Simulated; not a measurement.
Run report: B3N, geometry relaxation (part 1 of 2)

The run: geometry relaxation of B3N (R-3, 8 atoms in the cell). Method and program: DFT PBE, scalar-relativistic, plane waves, PAW, no spin polarisation.

The structure was made by swapping elements on the sites of another compound; it need not be a known phase. It belongs to a series of runs on one base structure; here: anti-ScCl3 type (R-3, No. 148). Figures and captions count atoms from 1; the log counts them from 0 in places.

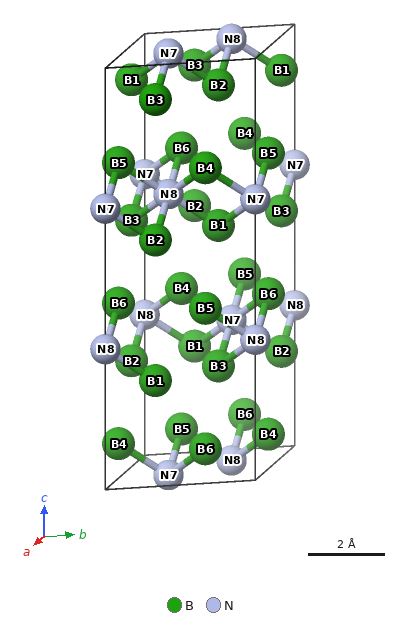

**Figure 1.** The structure as given in the input (ball-and-stick view of the cell 3 times as large as that of the calculation, set on its symmetry axes, seen slightly off an axis; atoms are numbered from 1 in the order of the input).

Input
```yaml
crystal:
  lattice:
    - [2.06704119, 1.1934067875, 3.8379311225]
    - [-2.06704119, 1.1934067875, 3.8379311225]
    - [0.0, -2.386813575, 3.8379311225]
  atoms:
    - { symbol: B, position: [0.082, 0.4153, 0.7487] }
    - { symbol: B, position: [0.7487, 0.082, 0.4153] }
    - { symbol: B, position: [0.4153, 0.7487, 0.082] }
    - { symbol: B, position: [0.918, 0.5847, 0.2513] }
    - { symbol: B, position: [0.2513, 0.918, 0.5847] }
    - { symbol: B, position: [0.5847, 0.2513, 0.918] }
    - { symbol: "N", position: [0.3333, 0.3333, 0.3333] }
    - { symbol: "N", position: [0.6667, 0.6667, 0.6667] }
basis:
  ecutwfc: 420
kpoints:
  mp_grid: { grid: [6, 6, 6] }
hamiltonian:
  xc: pbe
scf:
  occupations: { method: gaussian, width: 0.1 }
  lower_state_search: "off"
output:
  forces: true
  stress: true
  eigenvalues: true
relax:
  adjacent_minimum: "off"
  f_tol: 0.04
  max_steps: 70
  cell: { stress_tol: 0.4 }
```

Machine: 1 thread of Intel Xeon @ 2.50GHz (Skylake/Cascade Lake), 256 GiB of memory available, shared host.

Launch command:
```bash
dft run input.yaml --threads 1 --pin off --max-ram 2560MiB --backend cpu --events-out ev --progress --plain --runs-dir out
```

What the program printed
```
Engine: dft, x86_64-unknown-linux-gnu
Pseudopotentials: kind: paw
Pseudopotential: B, paw, valence charge 3, recommended cutoff 420 eV (normal), B.paw
Pseudopotential: N, paw, valence charge 5, recommended cutoff 420 eV (normal), N.paw
Functional definition: PBE
  parameter kappa = 0.804
  parameter beta = 0.06672455060314922
  exchange = pbe_x(kappa = kappa, mu = beta*pi^2/3)
  correlation = pbe_c(beta = beta)
Crystal: 8 atoms, lattice volume = 56.805 Å³
Basis set: ecut = 420 eV, 1123 PW (Γ), exchange–correlation on 64×64×64 points (8 copies of the dense FFT grid, shifted against one another)
Bands: 22, of which v1, the nominal top of the filled ones, is band 14 counted from 1 (13 counted from 0)
Symmetry: 6 space group operations
Space group: R-3 (ITA 148), of the structure as read, at distance tolerance 3.8e-5 Å
k-points: 40 of 216
Non-local potential: B, projectors of the file, l = 0: 2, l = 1: 2, l = 2: 1
Non-local potential: N, projectors of the file, l = 0: 2, l = 1: 2, l = 2: 1
PAW form: soft (Blöchl's): semilocal exchange-correlation on the pseudo side does not see the compensation charge
PAW one-centre angular grid: B, 110 points (default); XC on 64 Gauss nodes
PAW one-centre angular grid: N, 110 points (default); XC on 64 Gauss nodes
Initial density: superposition of atomic densities (neutral atoms: chi_scale 0, normalization atom), corrected by the library's trained network
Initial wavefunctions: pseudopotential atomic-orbital guess
Functional: x = pbe(κ = 0.804, μ = 0.2195149727645171), c = pbe(β = 0.06672455060314922)
SCF iter   1: F=—  HF=-1689.566591 eV  |F-HF|=—  |Δ(HF+E_count)|=         —  Δρ=9.29e-3  dr2=4.54e-2  ethr=1.77e-3  ⟨swp⟩=4.8  Hψ=4056  notcnv=0  defer=2
preconditioner: auto → Kerker (q_TF=auto, 2.425 Å⁻¹)  [metal: Δε(μ)=0.024 eV  Ē_g=12.281 eV  σ=0.100 eV  W_gap=0.13  n_scr=14 (ndim 8)  ℏωp=26.1 eV  f_vac=0.000  D(μ)=2.34/eV (n_scr^D=14)]
SCF iter   2: F=—  HF=-1689.561540 eV  |F-HF|=—  |Δ(HF+E_count)|=   5.05e-3  Δρ=5.41e-3  dr2=1.52e-2  ethr=1.62e-4  ⟨swp⟩=1.0  Hψ=1200  notcnv=0  defer=6
SCF iter   3: F=—  HF=-1689.558743 eV  |F-HF|=—  |Δ(HF+E_count)|=   2.80e-3  Δρ=9.63e-4  dr2=4.75e-4  ethr=5.43e-5  ⟨swp⟩=2.5  Hψ=1196  notcnv=0  defer=6
SCF iter   4: F=—  HF=-1689.558671 eV  |F-HF|=—  |Δ(HF+E_count)|=   7.16e-5  Δρ=3.44e-4  dr2=4.69e-5  ethr=1.70e-6  ⟨swp⟩=2.3  Hψ=1334  notcnv=0  defer=6
SCF iter   5: F=—  HF=-1689.558676 eV  |F-HF|=—  |Δ(HF+E_count)|=   5.27e-6  Δρ=3.85e-5  dr2=6.84e-7  ethr=1.67e-7  ⟨swp⟩=2.0  Hψ=1233  notcnv=0  defer=6
SCF iter   6: F=-1689.558677 eV  HF=-1689.558677 eV  |F-HF|=1.91e-9  |Δ(HF+E_count)|=   6.68e-8  Δρ=7.35e-6  dr2=3.07e-8  ethr=3.57e-10  ⟨swp⟩=8.3  Hψ=3924  notcnv=0
SCF 1 converged in 6 iterations: F = -1689.558677 eV  dr2 = 3.07e-8
  greatest PAW one-centre occupation: 0.795 electrons in one spin orbital (limit 2), on the N atom at site 7 (counted from 0), in its partial waves of l = 0
relax step   1: F+E_penalty+E_count = -1689.55867655 eV  Δ(F+E_penalty+E_count) = +0.000e0 eV  max|allowed force component| = 3.666e0 eV/Å  Δτ_max = 0.0000 Å  P = -9.552 GPa  Ω = 56.805 Å³  (6 SCF iters, dr2 threshold 1.00e-7 eV, accepted)
Crystal: 8 atoms, lattice volume = 52.589 Å³
Basis set: ecut = 420 eV, 1015 PW (Γ), exchange–correlation on 64×64×64 points (8 copies of the dense FFT grid, shifted against one another)
Initial density: handed on by an earlier stage of this run
Initial wavefunctions: those handed on with the density
iter 1 solved again at ethr=7.59e-4 eV; its pass at ethr=3.10e-3 eV (dr2=2.13e-1 eV) is discarded
SCF iter   1: F=—  HF=-1692.754321 eV  |F-HF|=—  |Δ(HF+E_count)|=         —  Δρ=1.66e-2  dr2=2.15e-1  ethr=7.59e-4  ⟨swp⟩=1.2  Hψ=5784  notcnv=0
preconditioner: auto → Kerker (q_TF=auto, 2.456 Å⁻¹)  [metal: Δε(μ)=0.009 eV  Ē_g=12.743 eV  σ=0.100 eV  W_gap=0.05  n_scr=14 (ndim 8)  ℏωp=27.1 eV  f_vac=0.000  D(μ)=2.35/eV (n_scr^D=14)]
SCF iter   2: F=—  HF=-1692.715468 eV  |F-HF|=—  |Δ(HF+E_count)|=   3.89e-2  Δρ=9.59e-3  dr2=7.65e-2  ethr=7.59e-4  ⟨swp⟩=1.0  Hψ=880  notcnv=0
SCF iter   3: F=—  HF=-1692.691520 eV  |F-HF|=—  |Δ(HF+E_count)|=   2.39e-2  Δρ=1.88e-3  dr2=2.20e-3  ethr=2.73e-4  ⟨swp⟩=2.8  Hψ=1501  notcnv=0
SCF iter   4: F=—  HF=-1692.691003 eV  |F-HF|=—  |Δ(HF+E_count)|=   5.17e-4  Δρ=7.21e-4  dr2=1.78e-4  ethr=7.87e-6  ⟨swp⟩=2.3  Hψ=1467  notcnv=0
SCF iter   5: F=—  HF=-1692.691008 eV  |F-HF|=—  |Δ(HF+E_count)|=   4.83e-6  Δρ=9.63e-5  dr2=4.01e-6  ethr=6.37e-7  ⟨swp⟩=2.6  Hψ=1229  notcnv=0
SCF iter   6: F=-1692.691007 eV  HF=-1692.691007 eV  |F-HF|=1.31e-9  |Δ(HF+E_count)|=   4.60e-7  Δρ=1.34e-5  dr2=6.95e-8  ethr=2.86e-9  ⟨swp⟩=6.5  Hψ=4097  notcnv=0
SCF 2 converged in 6 iterations: F = -1692.691007 eV  dr2 = 6.95e-8
  greatest PAW one-centre occupation: 0.793 electrons in one spin orbital (limit 2), on the N atom at site 7 (counted from 0), in its partial waves of l = 0
relax step   2: F+E_penalty+E_count = -1692.69100730 eV  Δ(F+E_penalty+E_count) = -3.132e0 eV  max|allowed force component| = 3.607e0 eV/Å  Δτ_max = 0.1018 Å  P = -14.028 GPa  Ω = 52.589 Å³  energy of the carried Pulay correction = +1.660e-2 eV  (6 SCF iters, dr2 threshold 8.00e-7 eV, accepted)
[... from here on the SCF iterations and repeated set-up lines of each step are left out, up to the last step ...]
SCF 3 converged in 6 iterations: F = -1695.376749 eV  dr2 = 1.20e-7
relax step   3: F+E_penalty+E_count = -1695.37674917 eV  Δ(F+E_penalty+E_count) = -2.686e0 eV  max|allowed force component| = 1.042e0 eV/Å  Δτ_max = 0.1726 Å  P = +1.672 GPa  Ω = 47.668 Å³  energy of the carried Pulay correction = +3.767e-2 eV  (6 SCF iters, dr2 threshold 8.00e-7 eV, accepted)
SCF 4 converged in 6 iterations: F = -1695.776291 eV  dr2 = 5.52e-8
relax step   4: F+E_penalty+E_count = -1695.77629124 eV  Δ(F+E_penalty+E_count) = -3.995e-1 eV  max|allowed force component| = 9.236e-1 eV/Å  Δτ_max = 0.0826 Å  P = +3.069 GPa  Ω = 46.851 Å³  energy of the carried Pulay correction = +4.137e-2 eV  (6 SCF iters, dr2 threshold 8.00e-7 eV, accepted)
SCF 5 converged in 6 iterations: F = -1695.804339 eV  dr2 = 6.28e-8
relax step   5: F+E_penalty+E_count = -1695.80433919 eV  Δ(F+E_penalty+E_count) = -2.805e-2 eV  max|allowed force component| = 2.931e0 eV/Å  Δτ_max = 0.1295 Å  P = +1.439 GPa  Ω = 47.833 Å³  energy of the carried Pulay correction = +3.694e-2 eV  (6 SCF iters, dr2 threshold 8.00e-7 eV, accepted)
SCF 6 converged in 6 iterations: F = -1696.479510 eV  dr2 = 2.17e-8
relax step   6: F+E_penalty+E_count = -1696.47950994 eV  Δ(F+E_penalty+E_count) = -6.752e-1 eV  max|allowed force component| = 2.796e0 eV/Å  Δτ_max = 0.0754 Å  P = -1.831 GPa  Ω = 48.199 Å³  energy of the carried Pulay correction = +3.531e-2 eV  (6 SCF iters, dr2 threshold 8.00e-7 eV, accepted)
SCF 7 converged in 6 iterations: F = -1697.599712 eV  dr2 = 6.56e-8
relax step   7: F+E_penalty+E_count = -1697.59971189 eV  Δ(F+E_penalty+E_count) = -1.120e0 eV  max|allowed force component| = 9.497e-1 eV/Å  Δτ_max = 0.1998 Å  P = +8.231 GPa  Ω = 48.362 Å³  energy of the carried Pulay correction = +3.458e-2 eV  (6 SCF iters, dr2 threshold 8.00e-7 eV, accepted)
SCF 8 converged in 6 iterations: F = -1698.363001 eV  dr2 = 4.95e-8
relax step   8: F+E_penalty+E_count = -1698.36300056 eV  Δ(F+E_penalty+E_count) = -7.633e-1 eV  max|allowed force component| = 1.017e0 eV/Å  Δτ_max = 0.1515 Å  P = +4.906 GPa  Ω = 51.527 Å³  energy of the carried Pulay correction = +2.099e-2 eV  (6 SCF iters, dr2 threshold 8.00e-7 eV, accepted)
SCF 9 converged in 6 iterations: F = -1698.917196 eV  dr2 = 3.29e-8
relax step   9: F+E_penalty+E_count = -1698.91719642 eV  Δ(F+E_penalty+E_count) = -5.542e-1 eV  max|allowed force component| = 5.176e-1 eV/Å  Δτ_max = 0.0726 Å  P = +0.540 GPa  Ω = 54.177 Å³  energy of the carried Pulay correction = +1.020e-2 eV  (6 SCF iters, dr2 threshold 8.00e-7 eV, accepted)
SCF 10 converged in 6 iterations: F = -1699.316289 eV  dr2 = 1.11e-7
relax step  10: F+E_penalty+E_count = -1699.31628865 eV  Δ(F+E_penalty+E_count) = -3.991e-1 eV  max|allowed force component| = 5.011e-1 eV/Å  Δτ_max = 0.0606 Å  P = +0.966 GPa  Ω = 56.189 Å³  energy of the carried Pulay correction = +2.349e-3 eV  (6 SCF iters, dr2 threshold 8.00e-7 eV, accepted)
SCF 11 converged in 6 iterations: F = -1699.781834 eV  dr2 = 3.15e-7
relax step  11: F+E_penalty+E_count = -1699.78183398 eV  Δ(F+E_penalty+E_count) = -4.655e-1 eV  max|allowed force component| = 4.603e-1 eV/Å  Δτ_max = 0.1010 Å  P = +1.063 GPa  Ω = 57.716 Å³  energy of the carried Pulay correction = -3.427e-3 eV  (6 SCF iters, dr2 threshold 8.00e-7 eV, accepted)
SCF 12 converged in 6 iterations: F = -1700.079081 eV  dr2 = 2.83e-7
relax step  12: F+E_penalty+E_count = -1700.07908091 eV  Δ(F+E_penalty+E_count) = -2.972e-1 eV  max|allowed force component| = 2.407e-1 eV/Å  Δτ_max = 0.1188 Å  P = -0.158 GPa  Ω = 59.363 Å³  energy of the carried Pulay correction = -9.485e-3 eV  (6 SCF iters, dr2 threshold 8.00e-7 eV, accepted)
SCF 13 converged in 6 iterations: F = -1700.166877 eV  dr2 = 4.11e-7
relax step  13: F+E_penalty+E_count = -1700.16687651 eV  Δ(F+E_penalty+E_count) = -8.780e-2 eV  max|allowed force component| = 1.590e-1 eV/Å  Δτ_max = 0.0515 Å  P = +0.115 GPa  Ω = 61.072 Å³  energy of the carried Pulay correction = -1.559e-2 eV  (6 SCF iters, dr2 threshold 8.00e-7 eV, accepted)
SCF 14 converged in 7 iterations: F = -1700.171695 eV  dr2 = 2.29e-8
relax step  14: F+E_penalty+E_count = -1700.17169498 eV  Δ(F+E_penalty+E_count) = -4.818e-3 eV  max|allowed force component| = 1.441e-1 eV/Å  Δτ_max = 0.0436 Å  P = -1.072 GPa  Ω = 62.757 Å³  energy of the carried Pulay correction = -2.144e-2 eV  (7 SCF iters, dr2 threshold 8.00e-7 eV, accepted)
SCF 15 converged in 6 iterations: F = -1700.181288 eV  dr2 = 1.83e-7
relax step  15: F+E_penalty+E_count = -1700.18128844 eV  Δ(F+E_penalty+E_count) = -9.593e-3 eV  max|allowed force component| = 4.963e-2 eV/Å  Δτ_max = 0.0160 Å  P = +0.625 GPa  Ω = 61.675 Å³  energy of the carried Pulay correction = -1.770e-2 eV  (6 SCF iters, dr2 threshold 8.00e-7 eV, accepted)
SCF 16 converged in 5 iterations: F = -1700.181414 eV  dr2 = 1.78e-7
relax step  16: F+E_penalty+E_count = -1700.18141383 eV  Δ(F+E_penalty+E_count) = -1.254e-4 eV  max|allowed force component| = 4.547e-2 eV/Å  Δτ_max = 0.0057 Å  P = +0.075 GPa  Ω = 62.037 Å³  energy of the carried Pulay correction = -1.896e-2 eV  (5 SCF iters, dr2 threshold 8.00e-7 eV, accepted)
SCF 17 converged in 4 iterations: F = -1700.181584 eV  dr2 = 5.50e-8
relax step  17: F+E_penalty+E_count = -1700.18158415 eV  Δ(F+E_penalty+E_count) = -1.703e-4 eV  max|allowed force component| = 1.315e-2 eV/Å  Δτ_max = 0.0016 Å  P = -0.063 GPa  Ω = 62.008 Å³  energy of the carried Pulay correction = -1.886e-2 eV  (4 SCF iters, dr2 threshold 1.29e-7 eV, accepted)
SCF 18 converged in 7 iterations: F = -1700.421753 eV  dr2 = 2.96e-10
relax step  18: F+E_penalty+E_count = -1700.42175266 eV  Δ(F+E_penalty+E_count) = -2.402e-1 eV  max|allowed force component| = 4.860e-2 eV/Å  Δτ_max = 0.0000 Å  P = +2.868 GPa  Ω = 62.008 Å³  stress off target by 8.09e0 GPa  SCF on the basis re-selected at this cell (its energy is not comparable with the rows above)  (7 SCF iters)
SCF 19 converged in 6 iterations: F = -1700.521370 eV  dr2 = 4.81e-7
relax step  19: F+E_penalty+E_count = -1700.52137041 eV  Δ(F+E_penalty+E_count) = -9.962e-2 eV  max|allowed force component| = 7.000e-2 eV/Å  Δτ_max = 0.0384 Å  P = +1.898 GPa  Ω = 63.991 Å³  energy of the carried Pulay correction = -7.256e-3 eV  (6 SCF iters, dr2 threshold 8.00e-7 eV, accepted)
SCF 20 converged in 6 iterations: F = -1700.588077 eV  dr2 = 7.37e-7
relax step  20: F+E_penalty+E_count = -1700.58807740 eV  Δ(F+E_penalty+E_count) = -6.671e-2 eV  max|allowed force component| = 6.105e-2 eV/Å  Δτ_max = 0.0332 Å  P = +1.486 GPa  Ω = 65.795 Å³  energy of the carried Pulay correction = -1.534e-2 eV  (6 SCF iters, dr2 threshold 8.00e-7 eV, accepted)
SCF 21 converged in 5 iterations: F = -1700.621593 eV  dr2 = 7.15e-7
relax step  21: F+E_penalty+E_count = -1700.62159328 eV  Δ(F+E_penalty+E_count) = -3.352e-2 eV  max|allowed force component| = 1.114e-1 eV/Å  Δτ_max = 0.0251 Å  P = -0.196 GPa  Ω = 67.716 Å³  energy of the carried Pulay correction = -2.569e-2 eV  (5 SCF iters, dr2 threshold 8.00e-7 eV, accepted)
SCF 22 converged in 6 iterations: F = -1700.626500 eV  dr2 = 4.07e-8
relax step  22: F+E_penalty+E_count = -1700.62650042 eV  Δ(F+E_penalty+E_count) = -4.907e-3 eV  max|allowed force component| = 8.434e-2 eV/Å  Δτ_max = 0.0286 Å  P = +0.426 GPa  Ω = 69.096 Å³  energy of the carried Pulay correction = -3.448e-2 eV  (6 SCF iters, dr2 threshold 8.00e-7 eV, accepted)
SCF 23 converged in 5 iterations: F = -1700.628123 eV  dr2 = 7.62e-8
relax step  23: F+E_penalty+E_count = -1700.62812347 eV  Δ(F+E_penalty+E_count) = -1.623e-3 eV  max|allowed force component| = 7.531e-3 eV/Å  Δτ_max = 0.0038 Å  P = -0.062 GPa  Ω = 69.017 Å³  energy of the carried Pulay correction = -3.396e-2 eV  (5 SCF iters, dr2 threshold 8.00e-7 eV, accepted)
SCF 24 converged in 5 iterations: F = -1700.724986 eV  dr2 = 3.62e-9
relax step  24: F+E_penalty+E_count = -1700.72498641 eV  Δ(F+E_penalty+E_count) = -9.686e-2 eV  max|allowed force component| = 3.524e-3 eV/Å  Δτ_max = 0.0000 Å  P = +0.695 GPa  Ω = 69.017 Å³  stress off target by 2.72e0 GPa  SCF on the basis re-selected at this cell (its energy is not comparable with the rows above)  (5 SCF iters)
SCF 25 converged in 6 iterations: F = -1700.750679 eV  dr2 = 5.88e-8
relax step  25: F+E_penalty+E_count = -1700.75067935 eV  Δ(F+E_penalty+E_count) = -2.569e-2 eV  max|allowed force component| = 1.201e-1 eV/Å  Δτ_max = 0.0227 Å  P = +0.537 GPa  Ω = 70.445 Å³  energy of the carried Pulay correction = -4.469e-3 eV  (6 SCF iters, dr2 threshold 8.00e-7 eV, accepted)
SCF 26 converged in 6 iterations: F = -1700.756113 eV  dr2 = 1.35e-7
relax step  26: F+E_penalty+E_count = -1700.75611341 eV  Δ(F+E_penalty+E_count) = -5.434e-3 eV  max|allowed force component| = 1.395e-1 eV/Å  Δτ_max = 0.0288 Å  P = +0.894 GPa  Ω = 72.076 Å³  energy of the carried Pulay correction = -1.034e-2 eV  (6 SCF iters, dr2 threshold 8.00e-7 eV, accepted)
SCF 27 converged in 5 iterations: F = -1700.757092 eV  dr2 = 2.03e-7
relax step  27: F+E_penalty+E_count = -1700.75709204 eV  Δ(F+E_penalty+E_count) = -9.786e-4 eV  max|allowed force component| = 1.048e-1 eV/Å  Δτ_max = 0.0153 Å  P = +0.625 GPa  Ω = 73.050 Å³  energy of the carried Pulay correction = -1.427e-2 eV  (5 SCF iters, dr2 threshold 8.00e-7 eV, accepted)
SCF 28 converged in 5 iterations: F = -1700.751744 eV  dr2 = 1.53e-7
relax step  28: F+E_penalty+E_count = -1700.75174377 eV  Δ(F+E_penalty+E_count) = +5.348e-3 eV  max|allowed force component| = 1.688e-1 eV/Å  Δτ_max = 0.0159 Å  P = -0.804 GPa  Ω = 73.803 Å³  energy of the carried Pulay correction = -1.754e-2 eV  (5 SCF iters, dr2 threshold 8.00e-7 eV, rejected (line search))
SCF 29 converged in 6 iterations: F = -1700.757380 eV  dr2 = 4.94e-9
relax step  29: F+E_penalty+E_count = -1700.75738047 eV  Δ(F+E_penalty+E_count) = -2.884e-4 eV  max|allowed force component| = 1.218e-2 eV/Å  Δτ_max = 0.0043 Å  P = +0.186 GPa  Ω = 73.398 Å³  energy of the carried Pulay correction = -1.575e-2 eV  (6 SCF iters, accepted)
SCF 30 converged in 6 iterations: F = -1700.783517 eV  dr2 = 6.23e-10
relax step  30: F+E_penalty+E_count = -1700.78351715 eV  Δ(F+E_penalty+E_count) = -2.614e-2 eV  max|allowed force component| = 1.154e-2 eV/Å  Δτ_max = 0.0000 Å  P = +0.342 GPa  Ω = 73.398 Å³  stress off target by 8.77e-1 GPa  SCF on the basis re-selected at this cell (its energy is not comparable with the rows above)  (6 SCF iters)
SCF 31 converged in 5 iterations: F = -1700.785856 eV  dr2 = 5.79e-7
relax step  31: F+E_penalty+E_count = -1700.78585583 eV  Δ(F+E_penalty+E_count) = -2.339e-3 eV  max|allowed force component| = 3.314e-2 eV/Å  Δτ_max = 0.0160 Å  P = +0.266 GPa  Ω = 74.456 Å³  energy of the carried Pulay correction = -3.019e-3 eV  (5 SCF iters, dr2 threshold 8.00e-7 eV, accepted)
SCF 32 converged in 8 iterations: F = -1700.783160 eV  dr2 = 2.41e-10
relax step  32: F+E_penalty+E_count = -1700.78315976 eV  Δ(F+E_penalty+E_count) = +2.696e-3 eV  max|allowed force component| = 5.409e-2 eV/Å  Δτ_max = 0.0285 Å  P = +0.301 GPa  Ω = 76.350 Å³  energy of the carried Pulay correction = -9.196e-3 eV  (8 SCF iters, accepted)
SCF 33 converged in 6 iterations: F = -1700.782675 eV  dr2 = 2.41e-8
relax step  33: F+E_penalty+E_count = -1700.78267515 eV  Δ(F+E_penalty+E_count) = +4.846e-4 eV  max|allowed force component| = 3.485e-2 eV/Å  Δτ_max = 0.0031 Å  P = -0.233 GPa  Ω = 76.618 Å³  energy of the carried Pulay correction = -1.017e-2 eV  (6 SCF iters, dr2 threshold 8.00e-7 eV, accepted)
iter 1 solved again at ethr=9.38e-7 eV; its pass at ethr=3.10e-3 eV (dr2=2.63e-4 eV) is discarded
SCF iter   1: F=—  HF=-1700.795400 eV  |F-HF|=—  |Δ(HF+E_count)|=         —  Δρ=3.18e-4  dr2=1.02e-5  ethr=9.38e-7  ⟨swp⟩=3.1  Hψ=7363  notcnv=0
preconditioner: auto → LDOS  [metal: Δε(μ)=0.045 eV  Ē_g=13.050 eV  σ=0.100 eV  W_gap=0.25  n_scr=16 (ndim 8)  ℏωp=22.4 eV  f_vac=0.123  D(μ)=2.65/eV (n_scr^D=22)  β→1.0]
SCF iter   2: F=—  HF=-1700.795468 eV  |F-HF|=—  |Δ(HF+E_count)|=   6.81e-5  Δρ=6.08e-5  dr2=1.77e-6  ethr=3.65e-8  ⟨swp⟩=2.0  Hψ=1446  notcnv=0
SCF iter   3: F=—  HF=-1700.795483 eV  |F-HF|=—  |Δ(HF+E_count)|=   1.52e-5  Δρ=1.39e-5  dr2=8.90e-8  ethr=6.32e-9  ⟨swp⟩=2.0  Hψ=1439  notcnv=0
SCF iter   4: F=—  HF=-1700.795483 eV  |F-HF|=—  |Δ(HF+E_count)|=   1.30e-8  Δρ=3.11e-6  dr2=9.48e-9  ethr=3.18e-10  ⟨swp⟩=2.0  Hψ=1445  notcnv=0
SCF iter   5: F=-1700.795483 eV  HF=-1700.795483 eV  |F-HF|=2.04e-9  |Δ(HF+E_count)|=   1.30e-9  Δρ=1.46e-6  dr2=2.47e-9  ethr=1.83e-11  ⟨swp⟩=7.2  Hψ=3806  notcnv=0
SCF 34 converged in 5 iterations: F = -1700.795483 eV  dr2 = 2.47e-9
relax step  34: F+E_penalty+E_count = -1700.79548320 eV  Δ(F+E_penalty+E_count) = -1.281e-2 eV  max|allowed force component| = 3.464e-2 eV/Å  Δτ_max = 0.0000 Å  P = -0.183 GPa  Ω = 76.618 Å³  stress off target by 2.66e-1 GPa  SCF on the basis re-selected at this cell (its energy is not comparable with the rows above)  (5 SCF iters)
```

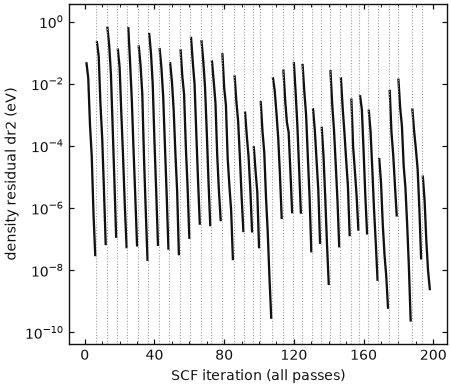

**Figure 2.** Convergence of the self-consistent field: density residual dr2 against the SCF iteration. The dotted lines part the SCF passes of the relaxation: geometry steps, rejected trials and re-solves on a re-selected basis. The 34 passes take 4 to 8 iterations each, 198 in all.

The PBE cell relaxation behind this (8 atoms in its input) took 2.9 min (wall time) on one thread of Intel Xeon Platinum 8259CL (Skylake/Cascade Lake). The machine was shared, so the time is rough. The program was a development build.
